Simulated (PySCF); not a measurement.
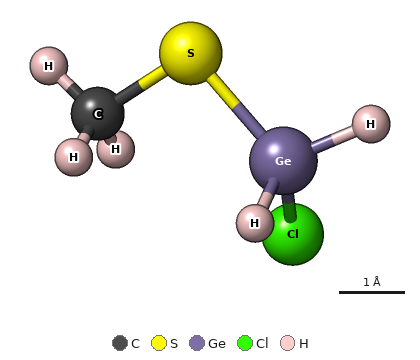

Fig. 1: The structure as given in the input (ball-and-stick view, seen at a tilt). Sticks mark near contacts. Bond lengths as drawn: Cl–Ge 2.11 Å, C–H 1.08 to 1.09 Å, C–S 1.83 Å, Ge–H 1.51 to 1.52 Å and Ge–S 2.21 Å.

## Excited-state calculation, with input and output: CH$_{5}$ClGeS

- system: CH$_{5}$ClGeS
- method: TDDFT wB97X/6-31G*, vertical, gas phase, core orbitals frozen in the response (PySCF 2.14.0)

The geometry comes from this level: GFN2-xTB. It belongs to a series of runs on one base structure; here: wB97X/6-31G*; 3 states; aux def2-universal-jkfit.

### The input
```
{"job": {"kind": "uv", "xc": "wB97X", "basis": "6-31G*", "nstates": 3, "ntriplets": 0, "tda": false, "scf": {"aux": "def2-universal-jkfit"}}, "charge": 0, "multiplicity": 1}
C     -1.514809     0.428116    -0.096352
S     -0.289983    -0.045051    -1.368756
Ge     1.492973    -0.333029    -0.089768
Cl     1.030043    -1.638732     1.505094
H     -1.587859    -0.351205     0.657023
H     -2.461857     0.532666    -0.614560
H     -1.232920     1.374612     0.355487
H      1.969504     0.964605     0.546826
H      2.608469    -0.925988    -0.920175
```

The first line tells a small driver script what to run in PySCF; the rest is the geometry in Å.

Run on 1 CPU thread, shared host.

Run as:
```bash
OMP_NUM_THREADS=1 python <driver script> task.json out
```

### What the program printed
```
final grid: 74600 points
cycle   1  E = -2976.2062258506  dE = -3.496e-01  |g| = 5.156e-01  |ddm| = 2.764e+00
cycle   2  E = -2976.2357531160  dE = -2.953e-02  |g| = 4.868e-01  |ddm| = 1.031e+00
cycle   3  E = -2976.2692877333  dE = -3.353e-02  |g| = 4.075e-02  |ddm| = 3.690e-01
cycle   4  E = -2976.2697026681  dE = -4.149e-04  |g| = 1.304e-02  |ddm| = 5.971e-02
cycle   5  E = -2976.2697785822  dE = -7.591e-05  |g| = 2.696e-03  |ddm| = 2.882e-02
cycle   6  E = -2976.2697826456  dE = -4.063e-06  |g| = 9.113e-04  |ddm| = 7.382e-03
cycle   7  E = -2976.2697830713  dE = -4.257e-07  |g| = 3.451e-04  |ddm| = 2.039e-03
cycle   8  E = -2976.2697831366  dE = -6.526e-08  |g| = 7.317e-05  |ddm| = 8.635e-04
cycle   9  E = -2976.2697831420  dE = -5.459e-09  |g| = 1.911e-05  |ddm| = 2.878e-04
cycle  10  E = -2976.2697831425  dE = -4.284e-10  |g| = 6.251e-06  |ddm| = 8.327e-05
converged SCF energy = -2976.2697831425

Static polarisability (au): isotropic 60.354, principal 48.430 60.834 71.797

Singlet excitations
state   eV       nm        f      main configurations
  1   5.6190    220.7   0.01081   H->L 0.80, H->L+2 0.10
  2   6.5698    188.7   0.00749   H->L+1 0.80, H->L+2 0.13
  3   7.2297    171.5   0.00841   H->L+2 0.49, H-1->L 0.32, H->L 0.08
```

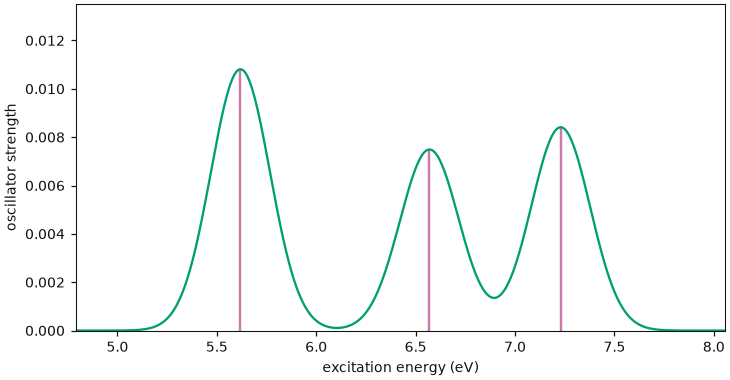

Fig. 2: Computed excitations as sticks (degenerate states added up, dark ones marked on the axis), with a Gaussian envelope of 0.35 eV full width at half maximum, scaled to the tallest. Of the 3 states the lowest lies at 5.62 eV (f = 0.011); the strongest line is at 5.62 eV, or 221 nm (f = 0.011).

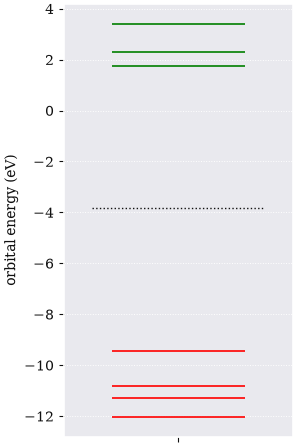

Fig. 3: Orbital energies near the frontier; the dotted line parts filled from empty levels, and levels within 0.02 eV of each other stand side by side. Highest filled −9.42 eV, lowest empty 1.76 eV, 11.18 eV apart.

### Key numbers

```csv
quantity,value
outcome,converged
total energy,−2976.269783 hartree
HOMO,−9.42 eV
LUMO,1.76 eV
dipole moment,1.50 D
mean polarisability,60.35 a.u.
lowest excitation,5.62 eV
wall time,5.2 s
peak memory,0.46 GiB
```

### Remarks

Settings chosen away from the usual ones: wB97X/6-31G*; 3 states; aux def2-universal-jkfit. Spin–orbit coupling is left out, which matters for the heavy atoms.

Hardware used: one thread of Arm Neoverse V2. The machine was shared with other jobs.
